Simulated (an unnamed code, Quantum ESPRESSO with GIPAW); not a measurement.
# What ³¹P NMR sees of each atom in K₄P₁₀O₂₇ glass

Phosphate glass of composition K₄P₁₀O₂₇, as a cell of 41 atoms that classical molecular dynamics quenched from the melt and PBEsol relaxed. Each point is one P atom, with its shielding from a GIPAW calculation (PBEsol, Quantum ESPRESSO) and the mean angle at its bridging oxygens. The number in square brackets counts the bonded anions. Qⁿ stands for a tetrahedron with n bridging oxygens.

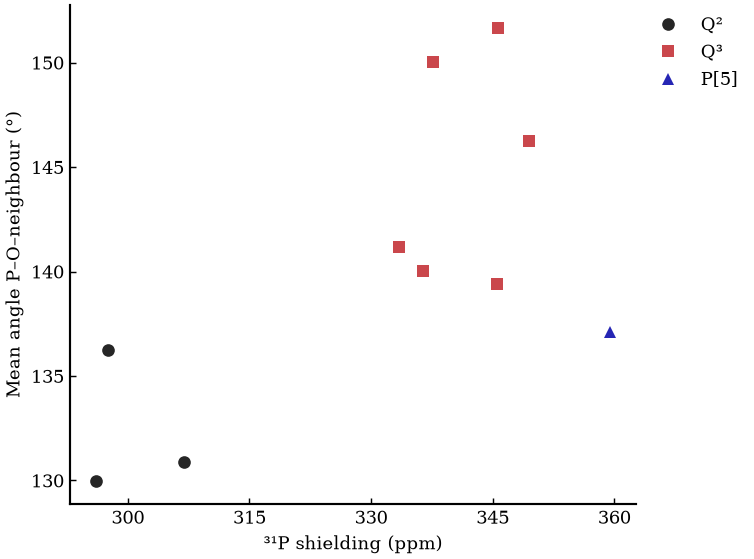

Q² averages 300.2 ppm and Q³ 341.4 ppm. The two don't overlap on this axis. Within each kind the angle alone explains little of the spread here (correlation 0.19): bond lengths and farther neighbours count as well. The cell is small and was quenched fast, so it shows how the kinds of atom differ, not how many of each a real glass holds.

Wall times in the study that this comes from, which may hold more runs than are used here (PBEsol, K4P10O27, 41 atoms), on shared hosts:

| program | run | k-mesh | cutoff | hardware | wall time |
| --- | --- | --- | --- | --- | --- |
| unnamed code | cell relaxation | 2×2×2 | 420 eV | 4 threads of Arm Neoverse V2 | 6.8 min |
| unnamed code | SCF and fields at the nuclei | 2×2×2 | 420 eV | 4 threads of Arm Neoverse V2 | 28 s |

Each time is that of one step. Some steps read the files of earlier runs, which need not all be listed here.

[This study's Quantum ESPRESSO runs used a patched development version (8.0dev).]
